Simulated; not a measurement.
System: SiO₂, space group P4_2/nmc (No. 137) (cell built by us, not taken from a database).

Structure:
```yaml
crystal:
  lattice:
    - [2.82541, 0.00000, 0.00000]
    - [0.00000, 2.82541, 0.00000]
    - [0.00000, 0.00000, 8.18889]
  atoms:
    - { symbol: Si, position: [0.50000, 0.50000, 0.50000] }
    - { symbol: Si, position: [0.00000, 0.00000, 0.00000] }
    - { symbol: O, position: [0.00000, 0.50000, 0.60204] }
    - { symbol: O, position: [0.50000, 0.00000, 0.89796] }
    - { symbol: O, position: [0.50000, 0.00000, 0.39796] }
    - { symbol: O, position: [0.00000, 0.50000, 0.10204] }
```

Calculation: Born effective charges by linear response at the zone centre, in units of the proton charge, Cartesian axes of the given cell; DFT, r2SCAN, plane waves, PAW. Level: r2SCAN, no spin polarisation.

| setting | value |
| --- | --- |
| periodic directions | 3 |
| potentials | PAW |
| wave cutoff | 500 eV |
| k mesh | 8×8×4 |

Predict the mean Born effective charge of each atom. The cases: Si 1; Si 2; O 1; O 2; O 3; O 4.

Si 1 and Si 2 share the largest size, 3.20 e, and the charges add up to 0.00 e. Si 1 and Si 2 are equally anisotropic; for Si 1: its diagonal components run from 2.15 to 3.72 e.

```tsv
atom	mean Born effective charge (e)	Born charge xx (e)	Born charge zz (e)
Si 1	3.20	3.718	2.149
Si 2	3.20	3.718	2.149
O 1	-1.60	-2.407	-1.075
O 2	-1.60	-2.407	-1.075
O 3	-1.60	-1.311	-1.075
O 4	-1.60	-1.311	-1.075
```

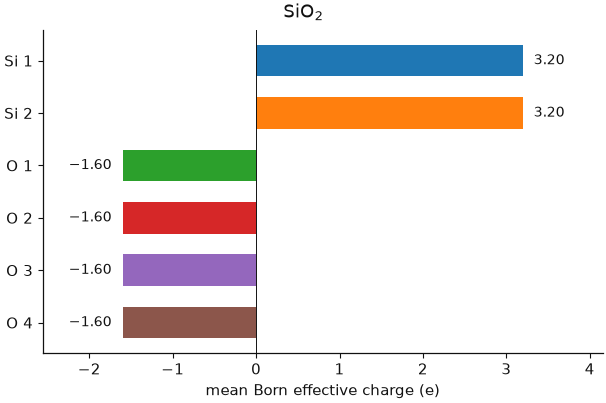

Keep in mind: empty bands loosely converged; reference bands not vouched for.

Timing: the run behind this (6 atoms in its input) took 1.9 min of wall time on one NVIDIA H100 GPU, with 2 threads of AMD EPYC 7R13 (Zen 3). The host was shared, and the program was a development build.
